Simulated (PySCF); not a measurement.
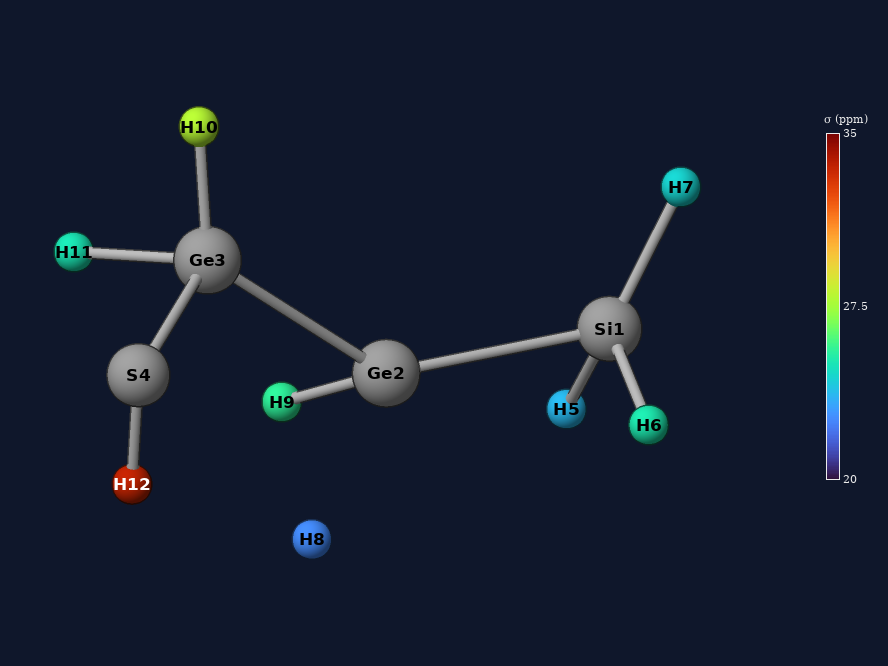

Atoms are coloured by their isotropic NMR shieldings (H only, the others grey). Geometry: a frame of a GFN2-xTB molecular-dynamics simulation, not a minimum. Method: GIAO PBE0/pcSseg-1 NMR shielding, non-relativistic, gas phase (PySCF 2.14.0).

List the isotropic NMR shieldings of the H atoms.

```json
{"atom": "H5", "σ (ppm)": "23.75"}
{"atom": "H6", "σ (ppm)": "25.20"}
{"atom": "H7", "σ (ppm)": "24.41"}
{"atom": "H8", "σ (ppm)": "22.66"}
{"atom": "H9", "σ (ppm)": "25.60"}
{"atom": "H10", "σ (ppm)": "27.91"}
{"atom": "H11", "σ (ppm)": "25.07"}
{"atom": "H12", "σ (ppm)": "33.50"}
```

The PBE0/pcSseg-1 NMR shielding run behind this (12 atoms in its input) needed 50 s of wall time on one thread (processor not recorded).
